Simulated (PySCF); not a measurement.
**NMR shielding calculation of CH$_{6}$GeNOP**

System: CH$_{6}$GeNOP, SMILES O=C[NH][GeH2][PH2].
Method: GIAO PBE0/pcSseg-1 NMR shielding, non-relativistic, gas phase (PySCF 2.14.0).

The geometry comes from this level: GFN2-xTB, NEB image 8 of 0 to 8. It belongs to a series of runs on one base structure; here: NEB image 8 of 0 to 8. Figures and captions count atoms from 1; the log counts them from 0 in places.

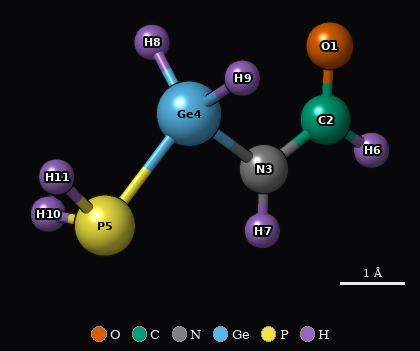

**Figure 1.** The input geometry (ball-and-stick view, seen at a tilt; atoms are numbered from 1 in the order of the input). Sticks mark near contacts.

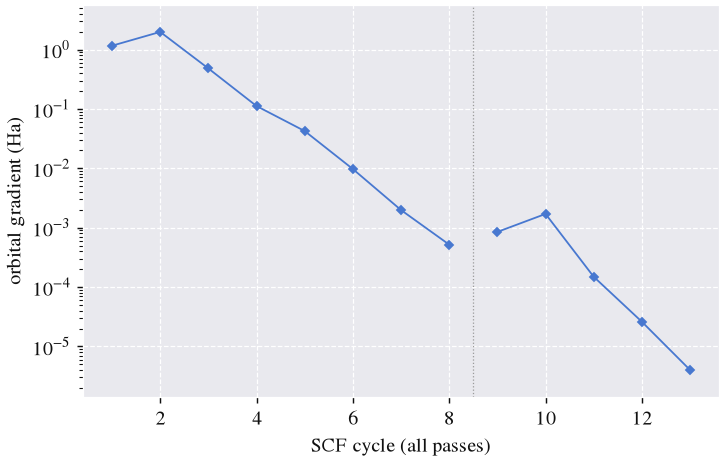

**Figure 2.** Convergence of the self-consistent field: orbital gradient against the SCF cycle. The dotted line marks the change from a coarse to the final integration grid. The first 8 cycles use a coarse grid, the final grid takes over at cycle 9, and the field converges after 13 cycles in all.

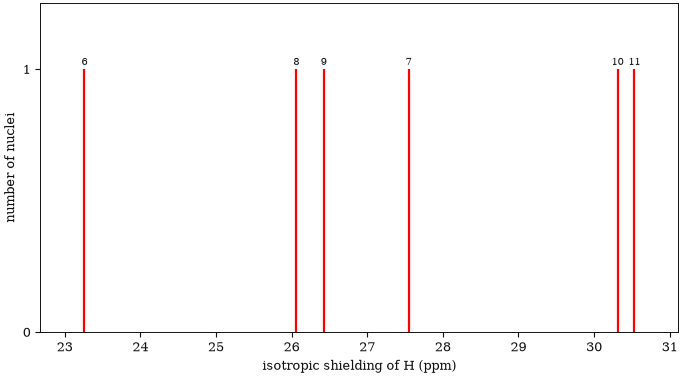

**Figure 3.** Isotropic shieldings of the hydrogen nuclei in this fixed geometry, labelled by atom number; shielding grows to the right, so chemical shift grows to the left. The least shielded is H6 (23.3 ppm), the most shielded H11 (30.5 ppm).

The input and output of the run follow.

**Input**
```
{"job": {"kind": "nmr", "xc": "PBE0", "basis": "pcSseg-1", "pop": false}, "charge": 0, "multiplicity": 1}
O      1.890800     1.088900    -1.269000
C      2.066000     0.344300    -0.332700
N      1.032100    -0.182100     0.332100
Ge    -0.637300     0.352500    -0.310800
P     -2.015800    -0.663800     1.232500
H      3.071300     0.058100     0.023200
H      1.205700    -0.789600     1.117700
H     -0.672800    -0.081000    -1.754800
H     -0.643900     1.854900    -0.238100
H     -2.116600    -1.838000     0.496300
H     -3.174000    -0.141600     0.677600
```

The first line tells a small driver script what to run in PySCF; the rest is the geometry in Å.

Launch command:
```bash
OMP_NUM_THREADS=1 python <driver script> task.json out
```

**Output**
```
coarse grid: 44144 points
cycle   1  E = -2589.0683587430  dE = -1.660e-02  |g| = 1.159e+00  |ddm| = 3.081e+00
cycle   2  E = -2588.5098674583  dE =  5.585e-01  |g| = 1.980e+00  |ddm| = 2.294e+00
cycle   3  E = -2589.1934542864  dE = -6.836e-01  |g| = 4.800e-01  |ddm| = 1.952e+00
cycle   4  E = -2589.2327346214  dE = -3.928e-02  |g| = 1.117e-01  |ddm| = 3.453e-01
cycle   5  E = -2589.2344347773  dE = -1.700e-03  |g| = 4.236e-02  |ddm| = 8.849e-02
cycle   6  E = -2589.2347779045  dE = -3.431e-04  |g| = 9.703e-03  |ddm| = 3.154e-02
cycle   7  E = -2589.2347937298  dE = -1.583e-05  |g| = 1.978e-03  |ddm| = 8.819e-03
cycle   8  E = -2589.2347947166  dE = -9.868e-07  |g| = 5.176e-04  |ddm| = 2.695e-03
final grid: 90608 points
cycle   9  E = -2589.2348029996  dE =  6.208e-08  |g| = 8.476e-04  |ddm| = 1.579e-03
cycle  10  E = -2589.2348025853  dE =  4.142e-07  |g| = 1.703e-03  |ddm| = 1.912e-03
cycle  11  E = -2589.2348031513  dE = -5.659e-07  |g| = 1.488e-04  |ddm| = 1.200e-03
cycle  12  E = -2589.2348031570  dE = -5.695e-09  |g| = 2.599e-05  |ddm| = 1.556e-04
cycle  13  E = -2589.2348031570  dE = -6.867e-11  |g| = 4.011e-06  |ddm| = 1.518e-05
converged SCF energy = -2589.2348031570

GIAO shielding tensors (ppm)
atom      isotropic    diamagn.    paramagn.     s11        s22        s33       span
  0 O     -108.098     402.766    -510.864   -391.018   -221.708    288.431    679.448
  1 C       19.044     245.333    -226.289    -67.703     27.418     97.418    165.121
  2 N      139.477     331.348    -191.871     28.717    140.927    248.787    220.070
  3 Ge    1446.472    2758.207   -1311.735   1397.165   1418.640   1523.612    126.447
  4 P      630.482     966.882    -336.401    569.769    624.307    697.369    127.601
  5 H       23.260      26.319      -3.059     19.437     22.236     28.107      8.670
  6 H       27.547      34.776      -7.230     21.867     28.421     32.353     10.486
  7 H       26.061      30.102      -4.041     19.066     21.411     37.707     18.641
  8 H       26.424      29.937      -3.513     19.619     21.713     37.942     18.323
  9 H       30.310      29.385       0.926     24.579     27.267     39.085     14.506
 10 H       30.533      28.976       1.557     24.725     27.020     39.855     15.131
```

**Key numbers**

| quantity | value |
| --- | --- |
| outcome | converged |
| total energy | −2589.234803 hartree |
| HOMO | −7.54 eV |
| LUMO | −0.01 eV |
| dipole moment | 2.96 D |
| isotropic shielding, O | −108.1 ppm |
| isotropic shielding, C | 19.0 ppm |
| isotropic shielding, N | 139.5 ppm |
| isotropic shielding, Ge | 1446.5 ppm |
| isotropic shielding, P | 630.5 ppm |
| hardware | 1 CPU thread, shared host |
| wall time | 30 s |
| peak memory | 0.76 GiB |

**Remarks**

Spin–orbit coupling is left out, which matters for the heavy atoms.

Hardware used: one thread of Intel Xeon at 2.5 GHz. The machine was shared with other jobs.
